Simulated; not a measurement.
**OsBr3 (ReO3 type): response to moved atoms and strain**

How does OsBr3 (ReO3 type) push back when it is distorted? Each run changes the relaxed cell in one way. This structure was made by substitution into a known type, so it needn't be the compound's stable form.

Method: DFT PBE+U (U_eff = 2 eV on Os 5d), scalar-relativistic, plane waves, PAW.

4 further runs of the same task are left out: 4 that didn't finish. Runs told in other sessions of the task aren't counted.

## 1. The starting structure

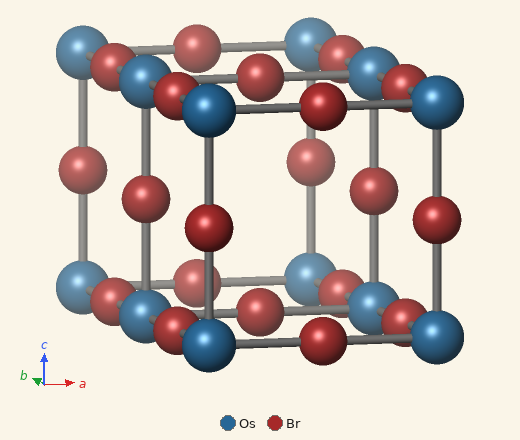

The starting structure, seen slightly off an axis (osmium blue, bromine red). 1×2×1 cells are drawn. Atoms on the faces are drawn again on the opposite ones.

Coordinates:

```
CELL_PARAMETERS angstrom
5.17787 0.00000 0.00000
0.00000 5.17787 0.00000
0.00000 0.00000 5.17787
ATOMIC_POSITIONS crystal
Os 0.00000 0.00000 0.00000
Br 0.50000 0.00000 0.00000
Br 0.00000 0.00000 0.50000
Br 0.00000 0.50000 0.00000
```

This cell comes from an earlier session at PBE+U (U_eff = 2 eV on Os 5d): 34.705 Å³/atom at 0.04 GPa, on a 6×6×6 mesh.

The changes: atom 3 (Br) moved 0.08 Å along x; strain e3 = +0.02, atoms carried along.

## 2. Atom 3 (Br) moved 0.08 Å along x

Contents of input.yaml:

```yaml
crystal:
  lattice:
    - [5.1778731248, 0.0, 0.0]
    - [0.0, 5.1778731248, 0.0]
    - [0.0, 0.0, 5.1778731248]
  atoms:
    - { symbol: Os, position: [0.0, 0.0, 0.0], spin: 2.53 }
    - { symbol: Br, position: [0.5, 0.0, 0.0] }
    - { symbol: Br, position: [0.0154503593, 0.0, 0.5] }
    - { symbol: Br, position: [0.0, 0.5, 0.0] }
basis:
  ecutwfc: 420
  ecutrho_ratio: 4
kpoints:
  mp_grid: { grid: [6, 6, 6] }
hamiltonian:
  xc: pbe
  hubbard: { sites: [{ species: Os, l: d, u_eff: 2.0 }] }
scf:
  occupations: { method: gaussian, width: 0.05 }
  lower_state_search: "off"
output:
  forces: true
  stress: true
  eigenvalues: true
  populations: true
  hubbard: { sites: [{ species: Os, l: d }] }
  write_density: true
  write_potential: true
  elf: true
  volumetric_format: npy
magnetization:
  spin_polarized: true
checkpoint:
  read: start.run
  write: ck
  compress: false
  write_wavefunctions: false
  write_every: 100000
```

start.run holds the converged state of the cell before the atoms were moved.

The run is started by

```
$ dft run input.yaml --threads 2 --pin off --max-ram 2662MiB --backend cpu --events-out ev --progress --plain --runs-dir out
```

What it wrote:

```text
Warning: checkpoint.read: the run can stay near the saved state's solution: 1 site(s) moved relative to the saved geometry (max |Δs| = 1.545e-2 fractional); the SCF starts from the saved state under `checkpoint.density_extrapolation: transplant`, in force with no word given. A run without `checkpoint.read` takes nothing of the state. A lower free energy from it at the same positions (and U, V and field ramp, if any), with starting moments typed, shows a solution that this start missed, and an equal or higher one rules none out (checkpoint.read, Limitations, in the input reference)
Warning: RAYON_NUM_THREADS=2 ignored (pool sized by the plan → 2); use --threads N
Os: projections on atomic orbitals take those of the free atom [Kr 4d10 4f14] 5s2 5p6 5d6 6s2, of charge +0.00 (hamiltonian.pseudopotentials.projection_atoms); the dataset's partial waves leave at most 7.8e-5 of an orbital's norm unspanned inside its sphere
Br: projections on atomic orbitals take those of the free atom [Ar 3d10] 4s2 4p5, of charge +0.00 (hamiltonian.pseudopotentials.projection_atoms); the dataset's partial waves leave at most 2.8e-6 of an orbital's norm unspanned inside its sphere
Engine: dft, aarch64-unknown-linux-gnu
Pseudopotentials: kind: paw
Pseudopotential: Os, paw, valence charge 16, recommended cutoff 420 eV (normal), Os.paw
Pseudopotential: Br, paw, valence charge 7, recommended cutoff 420 eV (normal), Br.paw
Functional definition: PBE
  parameter kappa = 0.804
  parameter beta = 0.06672455060314922
  exchange = pbe_x(kappa = kappa, mu = beta*pi^2/3)
  correlation = pbe_c(beta = beta)
Crystal: 4 atoms, lattice volume = 138.821 Å³
Basis set: ecut = 420 eV, 2721 PW (Γ), exchange–correlation on 72×72×72 points (8 copies of the dense FFT grid, shifted against one another)
Bands: 24, of which v1, the nominal top of the filled ones, is band 19 counted from 1 (18 counted from 0)
Symmetry: 4 space group operations
Space group: Pmm2 (ITA 25), of the structure as read, at distance tolerance 5.2e-5 Å
Magnetic group: BNS 25.57 (UNI 155), of the structure as read, at distance tolerance 5.2e-5 Å
k-points: 64 of 216 (time reversal used)
Non-local potential: Os, projectors of the file, l = 0: 3, l = 1: 2, l = 2: 2, l = 3: 1
Non-local potential: Br, projectors of the file, l = 0: 2, l = 1: 2, l = 2: 2
PAW form: soft (Blöchl's): semilocal exchange-correlation on the pseudo side does not see the compensation charge
PAW one-centre angular grid: Os, 590 points (default); XC on 64 Gauss nodes
PAW one-centre angular grid: Br, 110 points (default); XC on 64 Gauss nodes
Initial density: read from a saved state, or passed on in memory by an earlier SCF of this step, an earlier step, the calling program or the single point that the run made first, carried with its atoms to this geometry
Starting moments: Σ|m| = 2.53 μB on 1 of 4 sites; this step starts from the density that it was given
Initial wavefunctions: pseudopotential atomic-orbital guess
Functional: x = pbe(κ = 0.804, μ = 0.2195149727645171), c = pbe(β = 0.06672455060314922)
iter 1 solved again at ethr=4.63e-6 eV; its pass at ethr=3.10e-3 eV (dr2=1.71e-3 eV) is discarded
SCF iter   1: F=—  HF=-19730.849785 eV  |F-HF|=—  |Δ(HF+E_count)|=         —  Δρ=1.11e-3 (↑1.11e-3 ↓6.30e-4)  dr2=1.56e-3  dr2_m=2.68e-4  M=3.414 μB ∫|m|=3.459 μB  β_m=0.30  ethr=4.63e-6  ⟨swp⟩=3.1  Hψ=23918  notcnv=0
preconditioner: auto → none  [metal: Δε(μ)=0.003 eV  Ē_g=9.385 eV  σ=0.050 eV  W_gap=0.03  n_scr=26 (ndim 8)  ℏωp=17.0 eV  f_vac=0.222  D(μ)=0.97/eV (n_scr^D=0)]
SCF iter   2: F=—  HF=-19730.849668 eV  |F-HF|=—  |Δ(HF+E_count)|=   1.17e-4  Δρ=7.77e-4 (↑7.77e-4 ↓4.15e-4)  dr2=5.92e-4  dr2_m=1.44e-4  M=3.414 μB ∫|m|=3.459 μB  β_m=0.53  ethr=4.20e-6  ⟨swp⟩=1.6  Hψ=3257  notcnv=0
SCF iter   3: F=—  HF=-19730.849755 eV  |F-HF|=—  |Δ(HF+E_count)|=   8.70e-5  Δρ=1.82e-4 (↑1.82e-4 ↓1.53e-4)  dr2=1.46e-4  dr2_m=1.30e-5  M=3.414 μB ∫|m|=3.459 μB  β_m=0.48  ethr=1.60e-6  ⟨swp⟩=2.1  Hψ=4450  notcnv=0
SCF iter   4: F=—  HF=-19730.849748 eV  |F-HF|=—  |Δ(HF+E_count)|=   6.96e-6  Δρ=8.45e-5 (↑6.66e-5 ↓8.45e-5)  dr2=4.13e-5  dr2_m=2.92e-6  M=3.414 μB ∫|m|=3.459 μB  β_m=0.40  ethr=3.96e-7  ⟨swp⟩=2.1  Hψ=4674  notcnv=0
SCF iter   5: F=—  HF=-19730.849746 eV  |F-HF|=—  |Δ(HF+E_count)|=   2.26e-6  Δρ=3.43e-5 (↑2.84e-5 ↓3.43e-5)  dr2=4.96e-7  dr2_m=1.10e-6  M=3.414 μB ∫|m|=3.459 μB  β_m=0.53  ethr=1.12e-7  ⟨swp⟩=2.1  Hψ=4122  notcnv=0
SCF iter   6: F=—  HF=-19730.849748 eV  |F-HF|=—  |Δ(HF+E_count)|=   2.62e-6  Δρ=1.81e-5 (↑1.11e-5 ↓1.81e-5)  dr2=1.51e-7  dr2_m=2.42e-7  M=3.414 μB ∫|m|=3.459 μB  β_m=0.66  ethr=2.70e-10  ⟨swp⟩=12.2  Hψ=25260  notcnv=0
SCF iter   7: F=—  HF=-19730.849749 eV  |F-HF|=—  |Δ(HF+E_count)|=   8.09e-7  Δρ=8.60e-6 (↑3.88e-6 ↓8.60e-6)  dr2=1.11e-7  dr2_m=3.93e-8  M=3.414 μB ∫|m|=3.459 μB  β_m=0.71  ethr=2.70e-10  ⟨swp⟩=10.8  Hψ=23282  notcnv=0
iter 8 did not close the SCF: its close was put off for a magnetic moment that had not settled (scf_convergence_deferred on its scf_iter line)
SCF iter   8: F=-19730.849749 eV  HF=-19730.849749 eV  |F-HF|=1.14e-8  |Δ(HF+E_count)|=   1.16e-7  Δρ=6.64e-6 (↑2.61e-6 ↓6.64e-6)  dr2=5.31e-8  dr2_m=2.20e-8  M=3.414 μB ∫|m|=3.459 μB  β_m=0.82  ethr=2.70e-10  ⟨swp⟩=9.5  Hψ=20973  notcnv=0
SCF iter   9: F=-19730.849750 eV  HF=-19730.849750 eV  |F-HF|=9.09e-9  |Δ(HF+E_count)|=   1.19e-7  Δρ=3.65e-6 (↑1.23e-6 ↓3.65e-6)  dr2=1.01e-8  dr2_m=5.84e-9  M=3.414 μB ∫|m|=3.459 μB  ethr=1.44e-10  ⟨swp⟩=6.9  Hψ=20061  notcnv=0
SCF 1 converged in 9 iterations: F = -19730.849750 eV  dr2 = 1.01e-8
WARN: The input density's exchange-correlation potential varies sharply where the density is thin. Do not read a vacuum level from v_tot or v_xc, or from such a field of the output density. On a cell that repeats whose density bears no net charge and no dipole along the vacuum's axis use v_es (v_loc + v_h of the components); under efield.dipole_correction with no amplitude use v_es + v_field, which holds any external_charges[].barrier, or the levels of the report's work_function block, which leave it out; under a non-zero efield.amplitude the vacuum is tilted and has no level; on a cell that repeats and bears such a dipole with no correction it is tilted too, and efield.dipole_correction with no amplitude gives each side of its ramp a level where efield: is served; in a cell that repeats whose density bears a net charge (total_charge, or a fill off its count) it is curved and has none; of a slab under crystal.periodic whose density bears no net charge use v_es, which has a level on each side, short of where the two are joined; of another it falls or rises all the way out and has none; of a slab beside external_charges read slab_vacuum_level instead, which it has where they leave it neutral. The grid or the basis barely resolves most such structure, and the values can differ between equally converged runs; as a rule a tighter scf.convergence.dr2_threshold does not remove it. Where the density itself ripples (under the LDA too) a higher basis.ecutwfc lessens it. The files hold the spikes' plane waves up to the density's cutoff. Files: v_tot and the like, and their columns of v_z.tsv (output.write_potential); v_xc and the like, and their columns of v_comp_z.tsv (output.write_potential_components); where files of the output density stand in their place, no point of their own thin density is over the threshold below, and this is of outcome.potential() and, of a run that writes arrays (npy), the arrays of these names. Measured: with its Gaussian average of σ = 0.25 Å subtracted twice, the exchange-correlation potential is over 0.1 eV at 225 of the grid points where the equally averaged density (valence and model cores) is under 1e-3 e/Å³, and 1.54 eV at the most among them, at an averaged density of 5.6e-4 e/Å³. See output.write_potential in the manual, Limitations
SCF converged after 9 iterations
Magnetization: 3.4139 μB (20.2070 up, 16.7930 down)
Absolute magnetization: 3.4546 μB (∫|ρ↑−ρ↓|, with the PAW one-centre terms)
Spin contamination: 0.0351 ħ² per cell (⟨S²⟩ above its minimum at these occupations)
Per-site moments (μB) at R_I (Å): [(2.3016713360627996, 1.06793633199), (0.15414506385011137, 1.06793633199), (0.15289236826282349, 1.0684460721952105), (0.15398769520586084, 1.06793633199)]
Free energy (F): -19730.849750 eV
Harris-Foulkes:  -19730.849750 eV  (|F-HF|=9.09e-9)
Internal energy: -19730.848544 eV  (E = F + TS)
E sigma→0 (E₀):  -19730.849147 eV
Entropy (-TS):   -0.001206 eV (-0.301 meV/atom)
Fermi energy:    3.482256 eV
--- Per-component energies (eV) ---
  E_band       = -483.258698
  E_kinetic    = 961.737395
  E_local      = -3536.449983  (includes V_loc(G=0)·N_el)
  E_nonlocal   = 208.260033
  E_hartree    = 1360.430149
  E_xc         = -1055.832885
  E_vxc        = -588.938830  (∫ρ·V_xc dr)
  E_hubbard    = 1.509249  (on-site DFT+U / exact-exchange correction)
  E_vhub       = -3.582584  (the Hubbard potential's part of the band-sum identity)
  E_paw        = -15752.447609  (= ΣΔE_a)
  E_vpaw       = -245.145422  (= ΣTr[D̂ρ^β])
  E_aug_tail   = -0.000066  (compensation charges beyond the density's cutoff)
  E_ewald      = -1918.054827
  E_smearing   = -0.001206  (= −TS)
  E_closure    = -0.000000  (closes the sum)
  Σ components = -19730.849750   (vs F -19730.849750, Δ=0.00e0)
--- Forces (eV/Å), atoms counted from 1 ---
  atom   1  Os    -0.02771279     0.00000000     0.00000000
  atom   2  Br     0.10199706     0.00000000     0.00000000
  atom   3  Br    -0.06089929     0.00000000     0.00000000
  atom   4  Br    -0.01339861     0.00000000     0.00000000
  max |Σ_I F_I| component: 1.36e-5 eV/Å
--- Stress (GPa, compression-positive) ---
        0.049536       0.000000       0.000000
        0.000000       0.037319       0.000000
        0.000000       0.000000       0.013037
  P = ⅓ Tr σ = 0.0333 GPa (0.333 kbar)
--- Band table (eV; the first three rows and the last of 128) ---
  k-point 0 ↑: bands = ["-83.6437", "-43.2509", "-43.2494", "-43.2444", "-12.1990", "-11.4790", "-11.4766", "-1.1521", "-1.1235", "-1.1201", "-0.3420", "-0.3396", "-0.3162", "0.8340", "0.8718", "1.3529", "1.3566", "1.3740", "1.5815", "1.5933", "1.5946", "3.8825", "7.9615", "10.7222"]
  k-point 1 ↑: bands = ["-83.6437", "-43.2509", "-43.2494", "-43.2444", "-12.1446", "-11.4775", "-11.4726", "-1.8410", "-1.1141", "-1.1137", "-0.4960", "-0.4844", "-0.3398", "0.7187", "0.8709", "1.3030", "1.4492", "1.4525", "1.6933", "1.7252", "1.9870", "4.7761", "8.2593", "10.7386"]
  k-point 2 ↑: bands = ["-83.6438", "-43.2510", "-43.2494", "-43.2444", "-12.0323", "-11.4745", "-11.4616", "-2.8016", "-1.0942", "-1.0935", "-0.7451", "-0.7431", "-0.3361", "0.5616", "0.8714", "1.2164", "1.4912", "1.4919", "2.0691", "2.1046", "2.1980", "6.9199", "9.0093", "10.5776"]
  k-point 63 ↓: bands = ["-82.3729", "-41.6210", "-41.6207", "-41.6187", "-11.2666", "-11.2665", "-11.2633", "-3.5580", "-1.5879", "-1.5744", "-0.6782", "-0.6762", "-0.6751", "2.4678", "2.4703", "2.4705", "4.1944", "4.2035", "4.2062", "7.8183", "7.8574", "8.8365", "9.2632", "9.2683"]
Occupation matrices written to <dir>
--- Löwdin populations: 4 sites ---
  site symbol       q [e]    m [muB]
     0     Os     15.2721     2.6661
     1     Br      7.1822     0.2370
     2     Br      7.1822     0.2351
     3     Br      7.1824     0.2369
  spilling = 0.004897 (of n_electrons = 37.000000)
--- Occupation matrices: 1 shell (run DFT+U table (all-electron-ortho-atomic); ε = 1.33e-2) ---
  Os0 d_5D: site group C2v (mm2)
  Os0 d_5D up     Tr n = 4.5926  λ = 0.806 0.806 0.993 0.994 0.994  [2× z2 0.50 (Eg 1.00) A1(1.00) | 3× xz 0.33 (T2g 1.00) B1(0.33)]
  Os0 d_5D dn     Tr n = 2.0085  λ = 0.314 0.318 0.458 0.459 0.459  [2× z2 0.50 (Eg 1.00) A1(1.00) | 3× xz 0.33 (T2g 1.00) B1(0.33)]
  Tr n, λ and their labels are of the run-group-symmetrised matrices; stabiliser: 4 of 8 elements of G0×{1,Θ} (closed), max defect 1.0e-15 at τ = 2.8e-3
```

It took 35 s on 2 threads of Arm Neoverse V2, shared host; peak memory 0.63 GiB.

This gives: volume 34.705 Å³/atom, pressure 0.03 GPa, no gap, spin moments in the atoms' spheres Os 2.30; Br 0.15 μB.

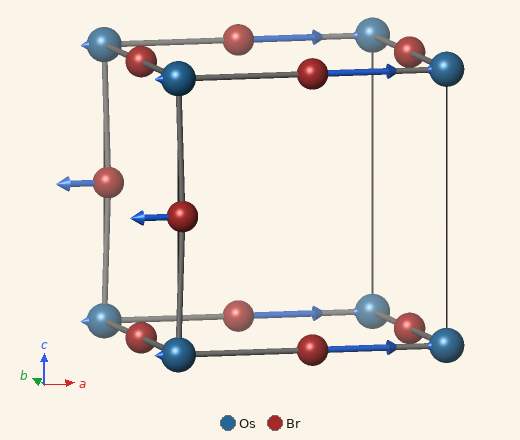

Forces on the atoms; the longest arrow is 0.10 eV/Å.

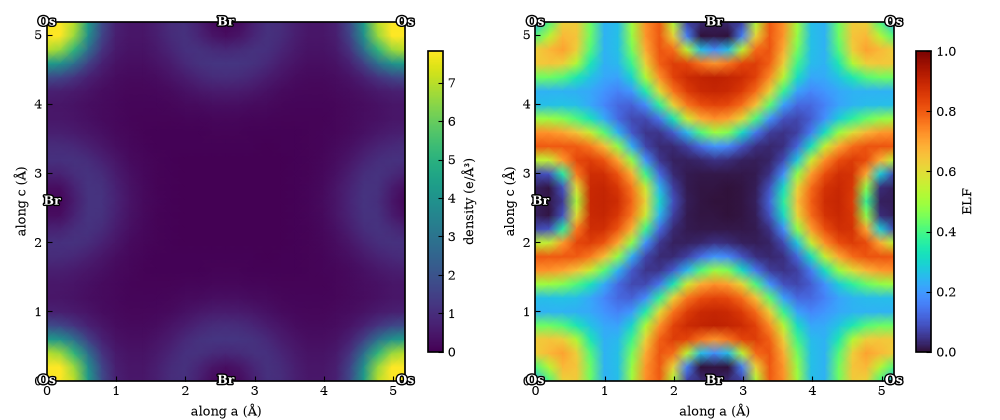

Density (left) and ELF (right) in a lattice plane of the grid's cell (edges 5.18 and 5.18 Å, at 0.000 of the third edge), which holds Os and Br. Only atoms in the plane are labelled. Both are smooth fields of the valence electrons: close to the nuclei they are not physical.

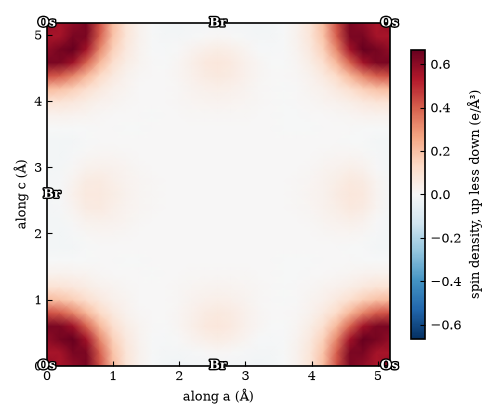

Spin density in a lattice plane of the grid's cell (edges 5.18 and 5.18 Å, at 0.000 of the third edge), which holds Os and Br.

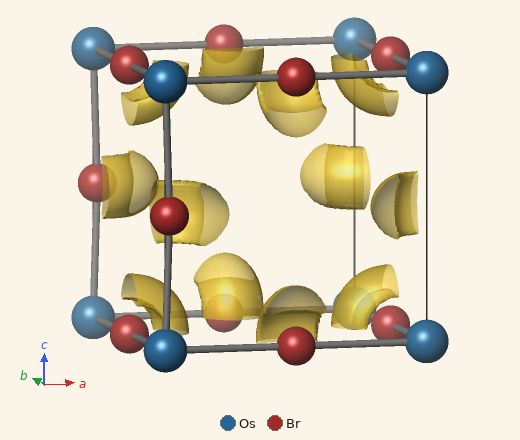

Surface of ELF = 0.85, drawn in one cell.

Outside the cores ELF peaks at 0.91 beside Br, off the lines to its neighbours, 0.9 Å from Br.

(Part 1 of 2 ends here.)
